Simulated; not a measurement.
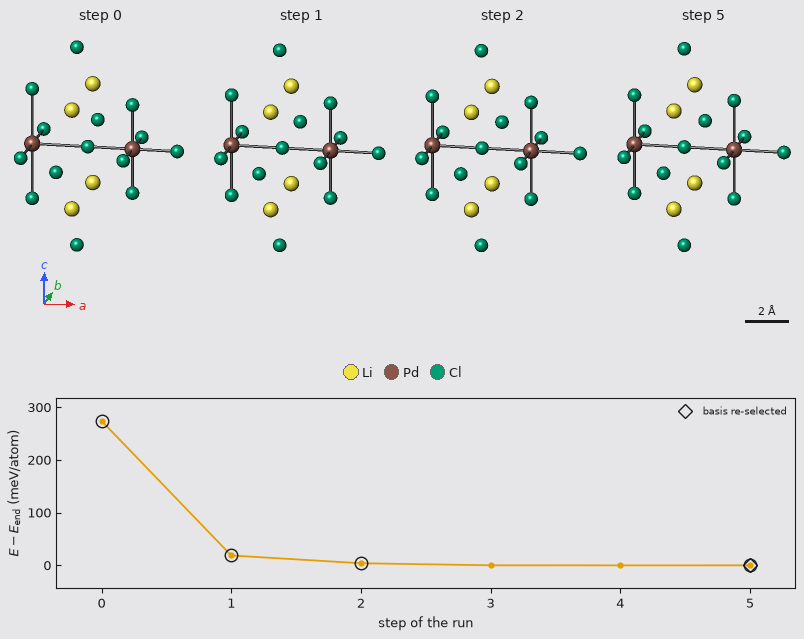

Frames of a relaxation of a crystal of LiPdCl₃ (built on the CsInF3-225 type type), marked on the history of the run. The picture is a ball-and-stick view of the atoms within 5.0 Å of the atom that moves most (axes of the conventional cell (4 times the calculation's cell)), seen slightly off an axis. Lengths and directions refer to the drawn axes.

All numbers below come from DFT, PBEsol, plane waves, PAW. Settings: plane-wave cutoff 420 eV; k-point mesh 4 × 4 × 4; occupations fermi dirac; smearing width 0.03 eV; no spin polarisation; cell and atoms relaxed; force threshold 0.01 eV/Å; at most 120 steps.

Describe the path.

The largest moves relative to the cell, 0.26 Å, are those of Cl atoms. Li and Pd stay in place. The drawn cell changes as follows: a = b = c 9.683 → 9.625 Å (−0.6 %); the volume changes by −1.8 %. Among the contacts that change: Cl–Pd 2.683 → 2.406 Å, Cl–Pd 2.159 → 2.406 Å. The space group (tolerance 0.01 Å) goes from Fm-3m (No. 225) to Pm-3m (No. 221). Over 4 accepted moves (5 points after the start) the energy falls by 274 meV per atom. Largest force component: 4.1 eV/Å at the start, 0.0008 eV/Å at the end. Pressure: 7.11 GPa at the start and 0.01 GPa at the end. At 1 point the geometry stayed and the basis and grid were re-selected for the new cell (energy shift of less than 0.05 meV per atom at most each time). From step 0 to 1: Cl atoms move most (0.19 Å), volume −4.0 %, energy −256 meV per atom. From step 1 to 2: Cl atoms move most (0.05 Å), volume −0.5 %, energy −14.8 meV per atom. From step 2 to 5: Cl atoms move most (0.02 Å), volume +2.8 %, energy −4.0 meV per atom.

| step | E − E(0), meV/atom | largest force component, eV/Å | pressure, GPa | volume, Å³/atom | note |
| --- | --- | --- | --- | --- | --- |
| 0 | 0.00 | 4.1313 | 7.11 | 22.695 |  |
| 1 | -255.52 | 0.8768 | 1.78 | 21.797 |  |
| 2 | -270.31 | 0.2285 | 1.59 | 21.683 |  |
| 3 | -274.22 | 0.0543 | 0.09 | 22.257 |  |
| 4 | -274.30 | 0.0007 | 0.00 | 22.291 |  |
| 5 | -274.28 | 0.0008 | 0.01 | 22.291 | same geometry, new basis |

Timing: the PBEsol relaxation behind this (10 atoms in its input) took 9.9 s of wall time on 4 threads of Arm Neoverse V1, with a peak memory of 0.66 GiB. Launch command: `dft run input.yaml --threads 4 --pin off --max-ram 4608MiB --backend cpu --events-out ev --progress --plain --runs-dir out`. The host was shared, so the time is rough. The program was a development build.
